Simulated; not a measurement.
# Geometry relaxation, with input and output: In (part 1 of 2)

In (2 atoms in the cell), computed with DFT, PBEsol, PAW with the program's default frozen-core files, scalar-relativistic, no spin polarisation.

Its volume is 0.68 times that of the source entry. It belongs to a series of runs on one base structure; here: shape and atoms relaxed at 0.68 of the volume. Figures and captions count atoms from 1; the log counts them from 0 in places.

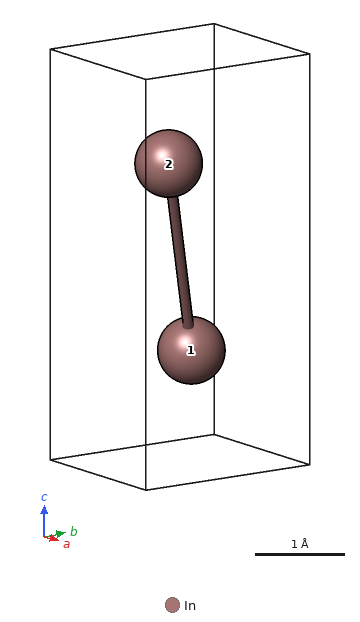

**Figure 1.** The starting structure (ball-and-stick view of the cell of the calculation, seen slightly off an axis; atoms are numbered from 1 in the order of the input). An atom can appear more than once, as a periodic image. Near neighbours in the periodic cell (some may lie outside the picture): In has 12 In at 2.88 to 2.95 Å.

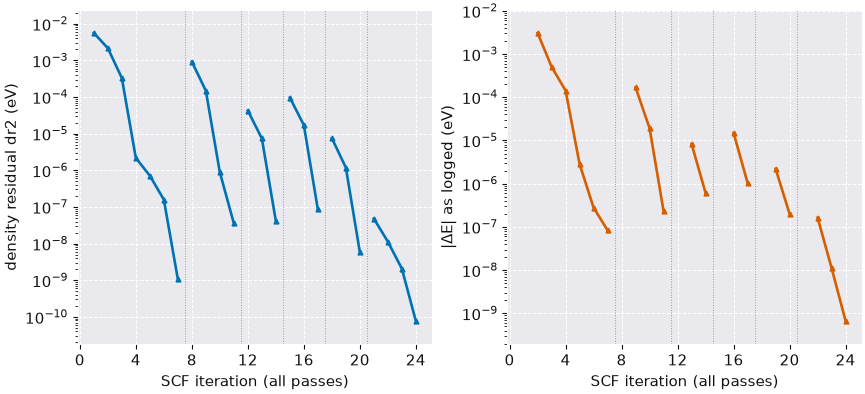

**Figure 2.** Convergence of the self-consistent field: density residual dr2 and size of the energy change against the SCF iteration. The dotted lines part the SCF passes of the relaxation: geometry steps, rejected trials and re-solves on a re-selected basis. The 6 passes take 3 to 7 iterations each, 24 in all.

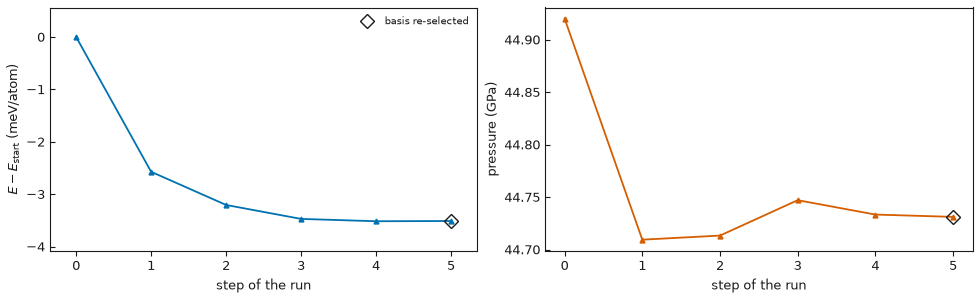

**Figure 3.** Progress of the relaxation, step by step (the first geometry is step 0 here and step 1 in the log).

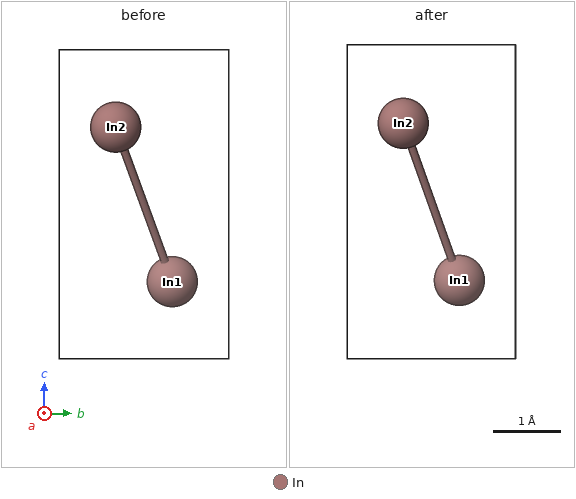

**Figure 4.** Before (left) and after (right) the relaxation, at one scale (ball-and-stick view of the cell of the calculation, along the a axis). The energy falls by 3.5 meV per atom in 4 geometry steps. All forces vanish by symmetry, so only the cell relaxes. Pressure: 44.92 GPa at the start and 44.73 GPa at the end. The atoms keep their places relative to the cell (all moves are under 0.005 Å). The drawn cell changes at constant volume: a = b 2.950 → 2.926 Å (−0.8 %), c 4.652 → 4.728 Å (+1.6 %). Among the contacts that change: In1–In1 2.950 → 2.926 Å, In1–In2 2.883 → 2.906 Å. The space group stays P6_3/mmc (No. 194). A last SCF at the same geometry on a re-selected plane-wave basis shifts the energy by +0.0 meV per atom. (Atoms are counted from 1 in the order of the input.)

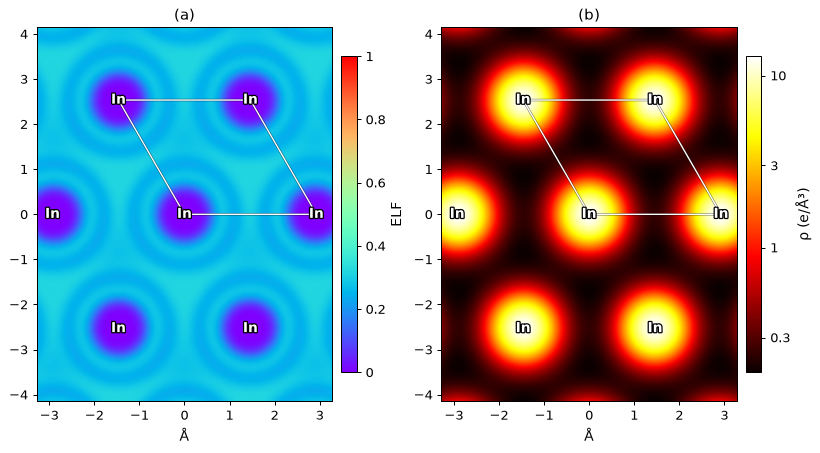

**Figure 5.** (a) electron localisation function; (b) valence charge density (pseudo) on the (001) plane of the conventional cell. In–In (2.93 Å): ρ at the midpoint is about 0.24 e/Å³; the ELF is about 0.30 at the midpoint; no localised pair between them. Away from the nuclei the density in this plane falls to 0.19 e/Å³ at its lowest. In a PAW calculation such maps are meaningful between the atoms, not at the nuclei.

The input and output of the run follow.

**Input**
```yaml
crystal:
  lattice:
    - [2.9498398525, 0.0, 0.0]
    - [-1.4749199262, 2.5546362494, 0.0]
    - [0.0, 0.0, 4.6519148487]
  atoms:
    - { symbol: In, position: [0.3333333333, 0.6666666667, 0.25] }
    - { symbol: In, position: [0.6666666667, 0.3333333333, 0.75] }
kpoints:
  mp_grid: { grid: [13, 13, 7] }
scf:
  occupations: { method: fermi_dirac, width: 0.1 }
hamiltonian:
  xc: pbesol
  pseudopotentials: { kind: paw }
output:
  forces: true
  stress: true
  write_density: true
  write_potential: true
  elf: true
  volumetric_format: npy
relax:
  f_tol: 0.005
  max_steps: 30
  cell: { stress_tol: 0.23, fix: [volume] }
```

Launched with:
```bash
dft run input.yaml --threads 1 --pin off --max-ram 2048MiB --backend cpu --events-out ev --progress --plain --runs-dir out
```

**Output**
```
Engine: dft, aarch64-unknown-linux-gnu
Pseudopotentials: kind: paw
Pseudopotential: In, paw, valence charge 13, recommended cutoff 420 eV (normal), In.paw
Functional definition: PBEsol
  exchange = pbesol_x
  correlation = pbesol_c
Crystal: 2 atoms, lattice volume = 35.056 Å³
Basis set: ecut = 420 eV, 687 PW (Γ), exchange–correlation on 40×40×64 points (8 copies of the dense FFT grid, shifted against one another)
Bands: 17, of which v1, the nominal top of the filled ones, is band 13 counted from 1 (12 counted from 0)
Symmetry: 24 space group operations
Space group: P63/mmc (ITA 194), of the structure as read, at distance tolerance 3.3e-5 Å
k-points: 84 of 1183
Non-local potential: In, projectors of the file, l = 0: 2, l = 1: 2, l = 2: 2, l = 3: 2
PAW form: soft (Blöchl's): semilocal exchange-correlation on the pseudo side does not see the compensation charge
PAW frozen core: In, regenerated for the run's functional, and the local potential with it (the file was generated under x = pbe(κ = 0.804, μ = 0.2195149727645171), c = pbe(β = 0.06672455060314922))
PAW one-centre angular grid: In, 590 points (default); XC on 64 Gauss nodes
Initial density: superposition of atomic densities (neutral atoms: chi_scale 0, normalization atom), corrected by the library's trained network
Initial wavefunctions: pseudopotential atomic-orbital guess
Functional: x = pbesol(κ = 0.804, μ = 0.12345679012345678), c = pbesol(β = 0.046)
SCF iter   1: F=—  HF=-11049.255180 eV  |F-HF|=—  |Δ(HF+E_count)|=         —  Δρ=5.45e-3  dr2=5.63e-3  ethr=1.77e-3  ⟨swp⟩=5.7  Hψ=7119  notcnv=0
preconditioner: auto → none  [metal: Δε(μ)=0.082 eV  Ē_g=17.926 eV  σ=0.100 eV  W_gap=0.20  n_scr=8 (ndim 8)  ℏωp=32.0 eV  f_vac=0.000  D(μ)=0.62/eV (n_scr^D=2)  sad-step TF]
SCF iter   2: F=—  HF=-11049.252092 eV  |F-HF|=—  |Δ(HF+E_count)|=   3.09e-3  Δρ=3.34e-3  dr2=2.16e-3  ethr=2.17e-5  ⟨swp⟩=1.7  Hψ=2539  notcnv=0
SCF iter   3: F=—  HF=-11049.251585 eV  |F-HF|=—  |Δ(HF+E_count)|=   5.07e-4  Δρ=1.26e-3  dr2=3.31e-4  ethr=8.31e-6  ⟨swp⟩=2.0  Hψ=2510  notcnv=0
SCF iter   4: F=—  HF=-11049.251441 eV  |F-HF|=—  |Δ(HF+E_count)|=   1.43e-4  Δρ=7.49e-5  dr2=2.18e-6  ethr=1.27e-6  ⟨swp⟩=2.0  Hψ=2507  notcnv=0
SCF iter   5: F=—  HF=-11049.251444 eV  |F-HF|=—  |Δ(HF+E_count)|=   2.86e-6  Δρ=5.35e-5  dr2=7.13e-7  ethr=8.37e-9  ⟨swp⟩=2.2  Hψ=1842  notcnv=0
SCF iter   6: F=—  HF=-11049.251444 eV  |F-HF|=—  |Δ(HF+E_count)|=   2.79e-7  Δρ=2.70e-5  dr2=1.59e-7  ethr=2.74e-9  ⟨swp⟩=2.8  Hψ=2388  notcnv=0
SCF iter   7: F=-11049.251444 eV  HF=-11049.251444 eV  |F-HF|=1.19e-9  |Δ(HF+E_count)|=   8.36e-8  Δρ=2.19e-6  dr2=1.08e-9  ethr=3.85e-10  ⟨swp⟩=7.9  Hψ=8884  notcnv=0
SCF 1 converged in 7 iterations: F = -11049.251444 eV  dr2 = 1.08e-9
  greatest PAW one-centre occupation: 0.980 electrons in one spin orbital (limit 2), on the In atom at site 1 (counted from 0), in its partial waves of l = 2
relax step   1: F+E_penalty+E_count = -11049.25144397 eV  Δ(F+E_penalty+E_count) = +0.000e0 eV  max|allowed force component| = 9.714e-17 eV/Å  Δτ_max = 0.0000 Å  P = +44.920 GPa  Ω = 35.056 Å³  fix = [volume]  reactions: volume +44.920 GPa  (7 SCF iters, dr2 threshold 1.00e-7 eV, accepted)
Basis set: ecut = 420 eV, 701 PW (Γ), exchange–correlation on 40×40×64 points (8 copies of the dense FFT grid, shifted against one another)
Initial density: handed on by an earlier stage of this run
Initial wavefunctions: those handed on with the density
iter 1 solved again at ethr=3.30e-6 eV; its pass at ethr=3.10e-3 eV (dr2=8.58e-4 eV) is discarded
SCF iter   1: F=—  HF=-11049.256777 eV  |F-HF|=—  |Δ(HF+E_count)|=         —  Δρ=1.67e-3  dr2=9.27e-4  ethr=3.30e-6  ⟨swp⟩=2.1  Hψ=9883  notcnv=0
preconditioner: auto → none  [metal: Δε(μ)=0.086 eV  Ē_g=17.997 eV  σ=0.100 eV  W_gap=0.21  n_scr=8 (ndim 8)  ℏωp=32.0 eV  f_vac=0.000  D(μ)=0.79/eV (n_scr^D=2)]
SCF iter   2: F=—  HF=-11049.256608 eV  |F-HF|=—  |Δ(HF+E_count)|=   1.69e-4  Δρ=7.42e-4  dr2=1.49e-4  ethr=3.30e-6  ⟨swp⟩=1.0  Hψ=1429  notcnv=0
SCF iter   3: F=—  HF=-11049.256589 eV  |F-HF|=—  |Δ(HF+E_count)|=   1.92e-5  Δρ=8.09e-5  dr2=8.86e-7  ethr=5.72e-7  ⟨swp⟩=1.2  Hψ=1461  notcnv=0
SCF iter   4: F=-11049.256589 eV  HF=-11049.256589 eV  |F-HF|=3.52e-8  |Δ(HF+E_count)|=   2.32e-7  Δρ=1.20e-5  dr2=3.58e-8  ethr=7.69e-10  ⟨swp⟩=8.3  Hψ=9187  notcnv=0
SCF 2 converged in 4 iterations: F = -11049.256589 eV  dr2 = 3.58e-8
relax step   2: F+E_penalty+E_count = -11049.25658879 eV  Δ(F+E_penalty+E_count) = -5.145e-3 eV  max|allowed force component| = 1.850e-17 eV/Å  Δτ_max = 0.0000 Å  P = +44.709 GPa  Ω = 35.056 Å³  energy of the carried Pulay correction = +3.385e-5 eV  fix = [volume]  reactions: volume +44.709 GPa  (4 SCF iters, dr2 threshold 2.00e-7 eV, accepted)
Basis set: ecut = 420 eV, 699 PW (Γ), exchange–correlation on 40×40×64 points (8 copies of the dense FFT grid, shifted against one another)
iter 1 solved again at ethr=2.13e-7 eV; its pass at ethr=3.10e-3 eV (dr2=5.53e-5 eV) is discarded
SCF iter   1: F=—  HF=-11049.257865 eV  |F-HF|=—  |Δ(HF+E_count)|=         —  Δρ=3.65e-4  dr2=4.28e-5  ethr=2.13e-7  ⟨swp⟩=3.1  Hψ=9652  notcnv=0
preconditioner: auto → none  [metal: Δε(μ)=0.017 eV  Ē_g=17.992 eV  σ=0.100 eV  W_gap=0.04  n_scr=8 (ndim 8)  ℏωp=32.0 eV  f_vac=0.000  D(μ)=0.78/eV (n_scr^D=2)]
SCF iter   2: F=—  HF=-11049.257856 eV  |F-HF|=—  |Δ(HF+E_count)|=   8.31e-6  Δρ=1.66e-4  dr2=7.43e-6  ethr=1.65e-7  ⟨swp⟩=1.0  Hψ=1428  notcnv=0
SCF iter   3: F=-11049.257856 eV  HF=-11049.257856 eV  |F-HF|=1.41e-9  |Δ(HF+E_count)|=   6.11e-7  Δρ=1.68e-5  dr2=4.18e-8  ethr=7.69e-10  ⟨swp⟩=7.1  Hψ=9138  notcnv=0
SCF 3 converged in 3 iterations: F = -11049.257856 eV  dr2 = 4.18e-8
relax step   3: F+E_penalty+E_count = -11049.25785568 eV  Δ(F+E_penalty+E_count) = -1.267e-3 eV  max|allowed force component| = 1.156e-16 eV/Å  Δτ_max = 0.0000 Å  P = +44.713 GPa  Ω = 35.056 Å³  energy of the carried Pulay correction = +2.670e-5 eV  fix = [volume]  reactions: volume +44.713 GPa  (3 SCF iters, dr2 threshold 2.00e-7 eV, accepted)
iter 1 solved again at ethr=4.17e-7 eV; its pass at ethr=3.10e-3 eV (dr2=1.08e-4 eV) is discarded
SCF iter   1: F=—  HF=-11049.258404 eV  |F-HF|=—  |Δ(HF+E_count)|=         —  Δρ=5.54e-4  dr2=9.66e-5  ethr=4.17e-7  ⟨swp⟩=2.5  Hψ=9609  notcnv=0
preconditioner: auto → none  [metal: Δε(μ)=0.067 eV  Ē_g=17.983 eV  σ=0.100 eV  W_gap=0.16  n_scr=8 (ndim 8)  ℏωp=32.0 eV  f_vac=0.000  D(μ)=0.68/eV (n_scr^D=2)]
SCF iter   2: F=—  HF=-11049.258389 eV  |F-HF|=—  |Δ(HF+E_count)|=   1.50e-5  Δρ=2.55e-4  dr2=1.72e-5  ethr=3.72e-7  ⟨swp⟩=1.0  Hψ=1428  notcnv=0
SCF iter   3: F=-11049.258388 eV  HF=-11049.258388 eV  |F-HF|=2.49e-9  |Δ(HF+E_count)|=   1.04e-6  Δρ=2.46e-5  dr2=8.61e-8  ethr=7.69e-10  ⟨swp⟩=7.2  Hψ=9376  notcnv=0
SCF 4 converged in 3 iterations: F = -11049.258388 eV  dr2 = 8.61e-8
relax step   4: F+E_penalty+E_count = -11049.25838834 eV  Δ(F+E_penalty+E_count) = -5.327e-4 eV  max|allowed force component| = 9.252e-17 eV/Å  Δτ_max = 0.0000 Å  P = +44.747 GPa  Ω = 35.056 Å³  energy of the carried Pulay correction = +1.592e-5 eV  fix = [volume]  reactions: volume +44.747 GPa  (3 SCF iters, dr2 threshold 2.00e-7 eV, accepted)
iter 1 solved again at ethr=2.94e-8 eV; its pass at ethr=3.10e-3 eV (dr2=7.65e-6 eV) is discarded
```

Timing: the run behind this (2 atoms in its input) took 16 s (wall time) on one thread of Arm Neoverse V1, with a peak memory of 0.33 GiB. The host was shared, and the program was a development build.
